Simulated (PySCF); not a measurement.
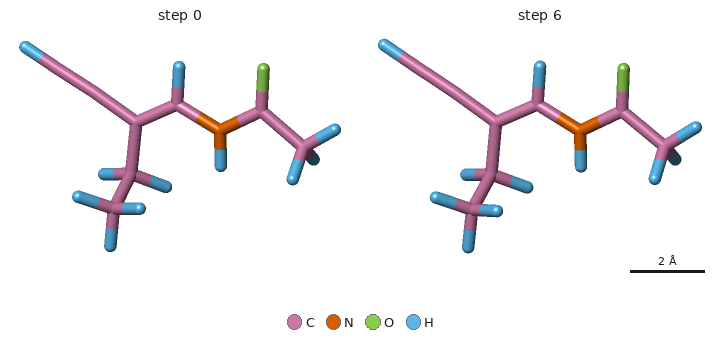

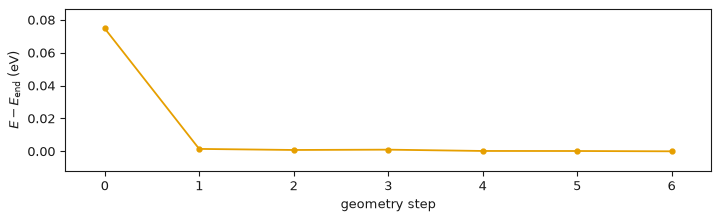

First and last geometry of a relaxation of C8H11NO, with the history of the run. Style: stick. Shown at a tilt.

The start comes from GFN2-xTB.

Method: PBE0-D3(BJ)/def2-SVP geometry optimisation, gas phase (PySCF 2.14.0, density-fitted response routines). 

### What do the curves and the structures tell?

It converged. The energy falls by 0.075 eV in 6 geometry steps. An H atom moves most after the best rigid fit: 0.10 Å. Largest moves by element: H 0.10 Å, C 0.06 Å, O 0.02 Å, N 0.01 Å. Among the contacts that change: C–H 1.049 → 1.074 Å, C–N 1.368 → 1.383 Å, C–C 1.201 → 1.215 Å, C–C 1.340 → 1.354 Å. Bond angles that change, for instance: H–C–H 107.5° → 105.3°, C–C–C 110.8° → 112.9°.

```csv
step,"E − E(0), eV"
0,0.0000
1,-0.0734
2,-0.0740
3,-0.0738
4,-0.0746
5,-0.0746
6,-0.0748
```

Cost: the PBE0-D3(BJ)/def2-SVP geometry optimisation behind this (21 atoms in its input) took 2.2 min (wall time) on one thread (processor not recorded).
